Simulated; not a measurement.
CH₁₀N₂OSi₂ (SMILES C[Si](N)(N)O[SiH3])

The calculation's input:

```
crystal:
  periodic: [false, false, false]
  atoms:
    - {symbol: C, position_ang: [-0.036667, 1.680374, 0.564955]}
    - {symbol: "N", position_ang: [1.929811, -0.346664, 1.239572]}
    - {symbol: N, position_ang: [-0.656852, -1.041873, 1.945367]}
    - {symbol: O, position_ang: [-0.190851, -0.913392, -0.673792]}
    - {symbol: Si, position_ang: [0.271424, -0.165862, 0.775993]}
    - {symbol: Si, position_ang: [0.056578, -0.672100, -2.303333]}
    - {symbol: H, position_ang: [0.144566, 2.233408, 1.508697]}
    - {symbol: H, position_ang: [0.622912, 2.118439, -0.214258]}
    - {symbol: H, position_ang: [-1.084316, 1.866634, 0.252901]}
    - {symbol: H, position_ang: [2.645262, 0.266421, 0.843969]}
    - {symbol: H, position_ang: [2.298704, -1.286945, 1.400696]}
    - {symbol: H, position_ang: [-0.593405, -0.790588, 2.933166]}
    - {symbol: H, position_ang: [-1.598305, -1.349750, 1.695622]}
    - {symbol: H, position_ang: [1.505158, -0.363111, -2.596652]}
    - {symbol: H, position_ang: [-0.777132, 0.472911, -2.821948]}
    - {symbol: H, position_ang: [-0.330916, -1.922107, -3.041190]}
basis:
  gaussian: {orbitals: def2-SVPD}
hamiltonian: {xc: pbe0}
magnetization: {spin_polarized: false, initial_magnetization: 0}
output: {forces: true, orbitals: {seedname: orbitals}}
```

Command:

```sh
dft run input.yaml --threads 4 --pin off --max-ram 7830MiB --events-out events.jsonl --progress --plain --runs-dir runs
```

Geometry: PBE-D3(BJ)/def2-SVP.

Computed with an electronic-structure code, isolated molecule in a Gaussian basis; Kohn-Sham density functional theory, functional PBE0.

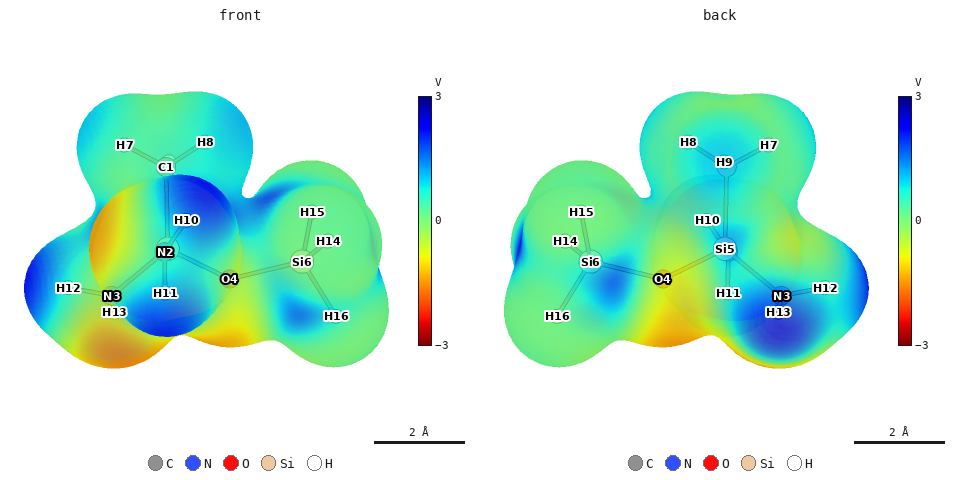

Figure 1. The electrostatic potential painted on the density surface at 0.004 e/bohr³, seen from the front and from behind; the colour scale runs from red (negative) to blue (positive).

Which sites attract a positive test charge, and which a negative one?

Answer. A positive charge is drawn to the negative regions and a negative charge to the positive ones. The most negative region (about −1.6 V) lies over N3, the most positive (about +2.2 V) over the H and Si atoms. N3 is a likely acceptor of a hydrogen bond.

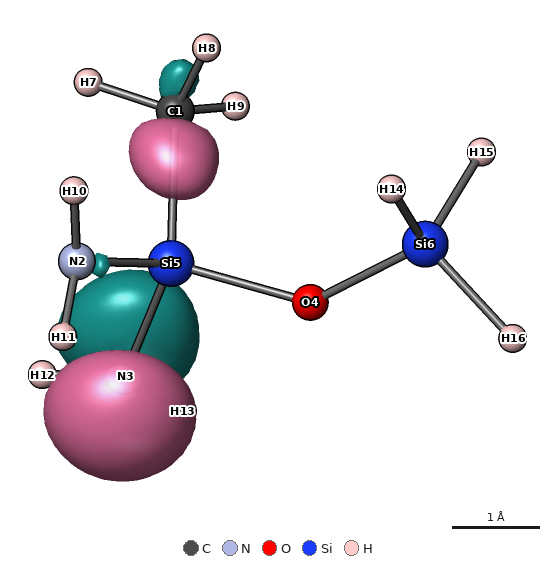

Figure 2. The HOMO at ±0.2 Å⁻³ᐟ² (teal and pink are the two phases), seen at a tilt.

What is the character of this orbital?

Answer. Its weight (Hirshfeld) is mainly on N3 (about 65 %) and C1 (about 10 %). Its energy is −7.38 eV.

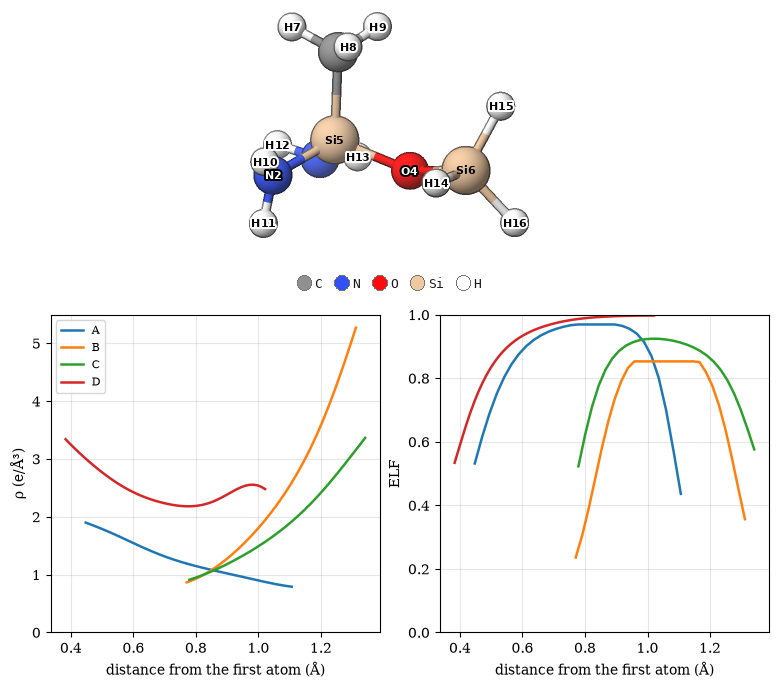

Figure 3. Total electron density and ELF along straight lines between neighbouring atoms. The curves leave out the atomic cores. The structure is drawn too.

Which curve belongs to which contact (C–Si, N–H, Si–N and Si–O)? The first atom named is at distance zero.

Answer. Curve A: C–Si (1.88 Å): ρ is about 0.97 e/Å³ halfway; the ELF peaks at about 0.95 between the atoms (localised, covalent bonding). Curve B: Si–O (1.67 Å): ρ at the midpoint is about 1 e/Å³; the ELF peaks at about 0.85 between the atoms, as expected for a shared but strongly polarised pair. Curve C: Si–N (1.73 Å): the density is about 1.1 e/Å³ at the midpoint; the ELF peaks at about 0.90 between the atoms; a shared but strongly polarised pair. Curve D: N–H (1.02 Å): ρ is about 2.7 e/Å³ halfway; the ELF climbs to about 1 towards the hydrogen, as it does in any bond to H: a covalent bond by its length.

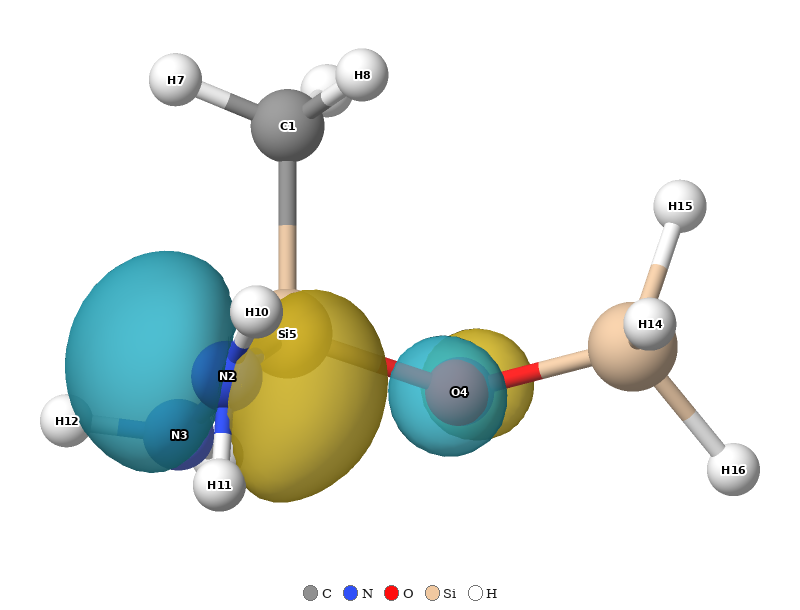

Figure 4. The HOMO−1 at ±0.15 Å⁻³ᐟ² (yellow and cyan are the two phases), seen across its widest extent.

Where does this orbital lie, and at what energy?

Answer. By Hirshfeld shares it lies mainly on N2 (about 65 %) and O4 (about 10 %); largely a lone pair of N2. Its energy is −7.58 eV.

Run time: the run behind this (16 atoms in its input) took 6.9 s on 4 threads of Arm Neoverse V1. The host was shared with other jobs. The program was a development build.
